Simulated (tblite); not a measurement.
# Run report: C₅H₈BClSi (charge +1), frequency calculation

C₅H₈BClSi, charge +1, multiplicity 2, SMILES [CH2+][C]1C=C(CCl)B[SiH2]1, computed with GFN2-xTB harmonic vibrations, gas phase (tblite 0.8.0).

It belongs to a series of runs on one base structure; here: electron removed.

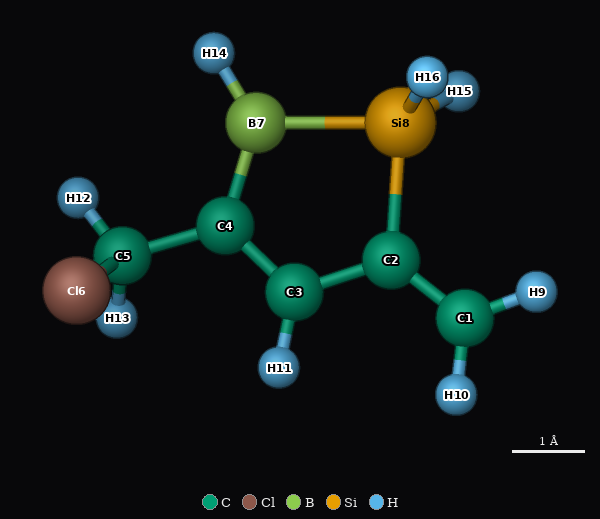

Fig. 1: The structure as given in the input (ball-and-stick view, seen on its broad side; atoms are numbered from 1 in the order of the input).

Results in brief

| quantity | value |
| --- | --- |
| outcome | converged |
| total energy | −592.1442 eV |
| zero-point energy | 67.4570 kcal/mol |
| hardware | 1 CPU thread, shared host |
| wall time | 0.59 s |
| peak memory | 0.18 GiB |

The input
```
{"job": {"kind": "ir", "xc": "GFN2-xTB", "basis": "xTB"}, "charge": 1, "multiplicity": 2}
C     -2.178140     0.073704    -1.521712
C     -1.230243     0.060756    -0.581114
C      0.162337    -0.181237    -0.840523
C      1.032658    -0.191374     0.212755
C      2.508078    -0.414160    -0.014789
Cl     3.199230     1.040850    -0.799241
B      0.459139     0.067791     1.581698
Si    -1.553376     0.365814     1.304303
H     -3.212619     0.261931    -1.290405
H     -1.949854    -0.108954    -2.562513
H      0.485389    -0.341630    -1.861503
H      3.046608    -0.573379     0.917328
H      2.673104    -1.252053    -0.693784
H      0.950768     0.116781     2.630165
H     -2.412146    -0.652032     1.916247
H     -1.988533     1.736136     1.591676
```

The first line tells a small driver script what to run in tblite; the rest is the geometry in Å.

Launched with:
```bash
OMP_NUM_THREADS=1 python <driver script> task.json out
```

The program's output
```
mode    cm-1     km/mol
  1      17.8      1.15
  2      31.4      0.59
  3      93.2      0.62
  4     163.2      0.45
  5     235.8      6.00
  6     286.0     15.27
  7     303.9      0.35
  8     340.0      0.04
  9     360.2     11.47
 10     429.7      2.05
 11     481.7     49.17
 12     501.1     71.49
 13     542.6     65.36
 14     550.2     19.46
 15     569.4      3.18
 16     608.6     86.90
 17     636.9     26.99
 18     709.2      7.94
 19     722.0    244.39
 20     821.1     49.87
 21     884.9      7.26
 22     892.2     14.57
 23     903.3     10.05
 24     923.2     27.70
 25     952.3     18.29
 26    1076.8      1.80
 27    1143.5      4.55
 28    1191.6     31.61
 29    1200.0     34.32
 30    1273.7     45.15
 31    1373.6     22.73
 32    1401.2      8.10
 33    1492.7     73.40
 34    1596.9      3.63
 35    2254.3     50.33
 36    2262.1    197.46
 37    2747.6     24.99
 38    2962.5      9.23
 39    3005.0      4.94
 40    3055.0      0.12
 41    3063.0     19.85
 42    3127.2      4.13
```

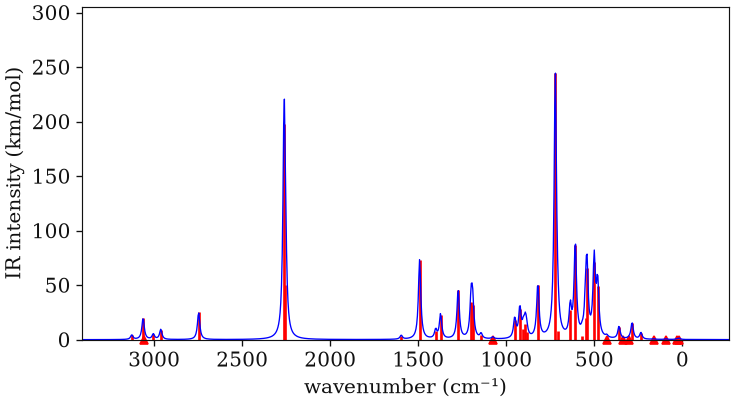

Fig. 2: Harmonic infrared spectrum, unscaled: sticks (degenerate modes added up, dark ones marked on the axis) with a Lorentzian envelope of 16 cm⁻¹ full width, scaled to the tallest stick. 42 modes from 18 to 3127 cm⁻¹, none imaginary. The strongest line is at 722 cm⁻¹ (244 km/mol).

Hardware: one thread of Arm Neoverse V2. The machine was shared with other jobs.
